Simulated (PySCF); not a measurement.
## Electronic structure of C₅H₆FO₂Si (SMILES [CH2]C(=O)C(=O)[SiH2]C(=C)F) (doublet) in real space

```xyz
15

C    -2.6539   -0.4240   -0.5791
C    -1.5055   -0.1335    0.0761
O    -0.7250   -0.8218    0.7806
C    -0.9572    1.2681   -0.1508
O    -1.4014    2.2090   -0.7079
Si    0.7379    0.9751    0.8409
C     1.8407   -0.1455   -0.2141
C     2.1118   -1.4272   -0.0434
F     2.4651    0.5219   -1.2232
H    -2.9422   -1.4513   -0.7261
H    -3.2181    0.3466   -1.0679
H     1.3500    2.3135    0.7026
H     0.4749    0.7043    2.2429
H     2.8006   -1.9509   -0.6872
H     1.6177   -1.9762    0.7349
```

Geometry: GFN2-xTB.

These are results of PySCF, UKS B3LYP, pcH-1 on C F H O Si, non-relativistic, mean-field spin-orbit, GIAO, not measurements.

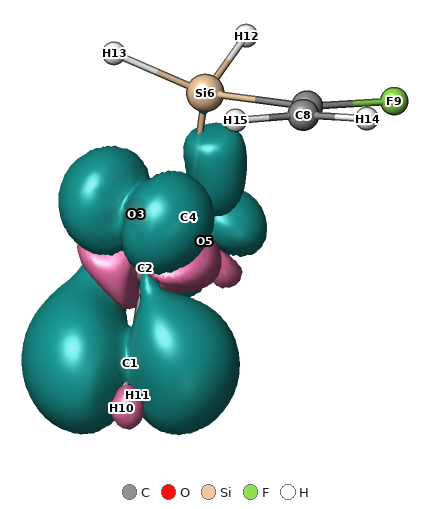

Figure 1. Isosurfaces of the spin density at +0.015 (teal) and −0.015 e/Å³ (pink), seen at an oblique angle.

> Which atoms carry the spin?

The unpaired spin (1 electron) lies mostly on C1 (about 0.5), O3 (about 0.3) and C2 (about 0.1), in electrons by Hirshfeld's partition.

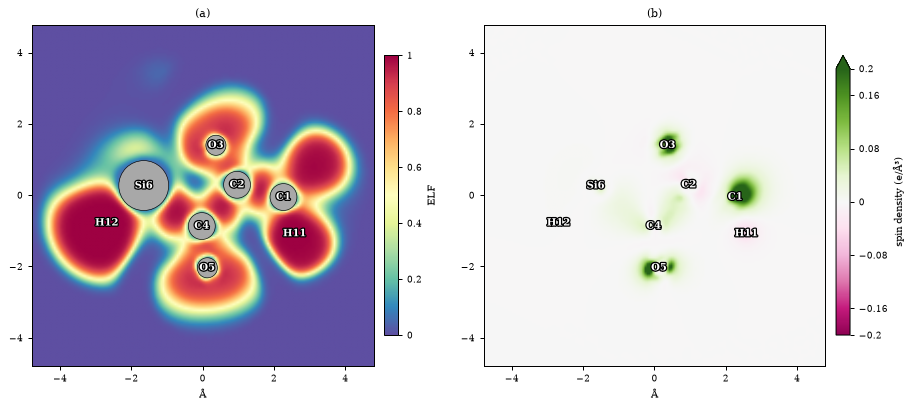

Figure 2. (a) electron localisation function; (b) spin density (α minus β) on the plane of atoms C2, C4 and Si6. Grey discs cover the atomic cores in the ELF map.

> Read the bonding off the picture.

The section cuts through C, O, Si and H sites.
C–O (1.18 Å): the ELF peaks at about 0.85 between the atoms; a short, multiple covalent bond.
C–H (1.07 Å): the ELF climbs to about 1 towards the hydrogen, as it does in any bond to H; a covalent bond by its length.
C–O (1.26 Å): the ELF peaks at about 0.85 between the atoms, as expected for a short, strongly polar bond.
C–C (1.52 Å): the ELF peaks at about 0.95 between the atoms (a covalent bond).
The ELF also peaks beside O5 and O3, away from the bonds: non-bonding electrons, paired or unpaired.

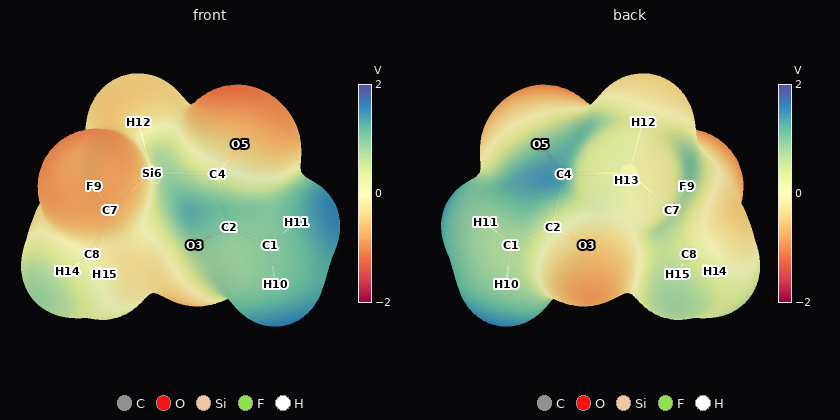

Figure 3. The electrostatic potential painted on the density surface at 0.002 e/bohr³, seen from the front and from behind; the colour scale runs from red (negative) to blue (positive).

> Describe the electrostatic potential map.

The most negative region (about −1.1 V) lies over O5, the most positive (about +1.6 V) over H10 and H11. O5 is a likely acceptor of a hydrogen bond.

Run time: the PySCF run behind this (15 atoms in its input) needed 3.3 min (wall time) on one thread of Arm Neoverse N1, with a peak memory of 0.98 GiB. The host was shared with other jobs, which can slow a run.
